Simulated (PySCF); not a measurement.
AtS₃⁻, singlet, geometry in Å:

```xyz
4

At     0.0000     0.0000    -0.2508
S      2.3035     0.0000     0.5496
S     -1.1518     1.9949     0.5496
S     -1.1518    -1.9949     0.5496
```

Unscaled harmonic wavenumbers and double-harmonic intensities, PBE0/def2-SVPD (ECP) in PySCF 2.14.0, isolated molecule. The structure is the lowest point that the starts tried gave, with the shape that electron-pair counting expects. Degenerate modes count as one line, with their intensities summed. Lorentzian lines of 4 cm⁻¹ full width. Close modes add up in the curve.

Which lines are the most intense, and is the structure a minimum?

Answer. The most intense lines (point group C3v) lie at 345.1 cm⁻¹ (191.8 km/mol, e), 127.4 cm⁻¹ (10.4 km/mol, a1) and 112.0 cm⁻¹ (4.2 km/mol, e). It has no imaginary mode, so it is a minimum.

```
 cm⁻¹  km/mol  symmetry
112.0     4.2    e (×2)
127.4    10.4        a1
345.1   191.8    e (×2)
353.7     1.7        a1
```

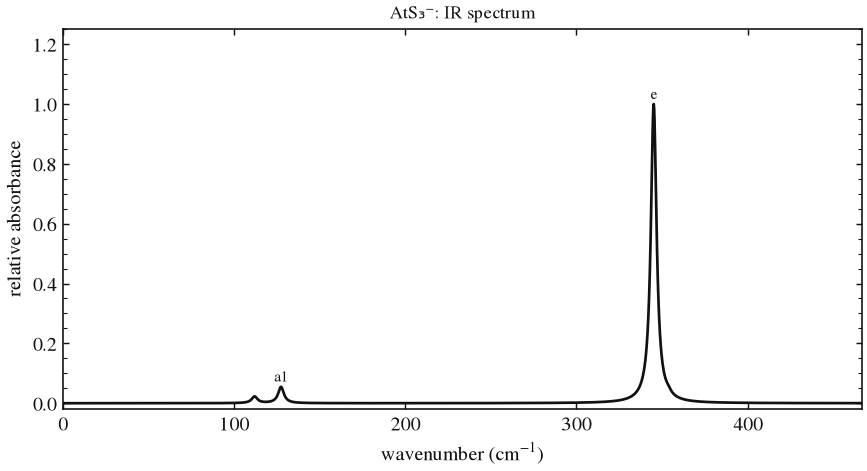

Known limits of this run: spin-orbit coupling is left out, and with At it can shift these values; double-zeta basis on some or all atoms.

Timing: one of the runs behind this, made with PySCF (4 atoms in its input), took 38 s (wall time) on 2 threads of Arm Neoverse V2. The host was shared with other jobs.
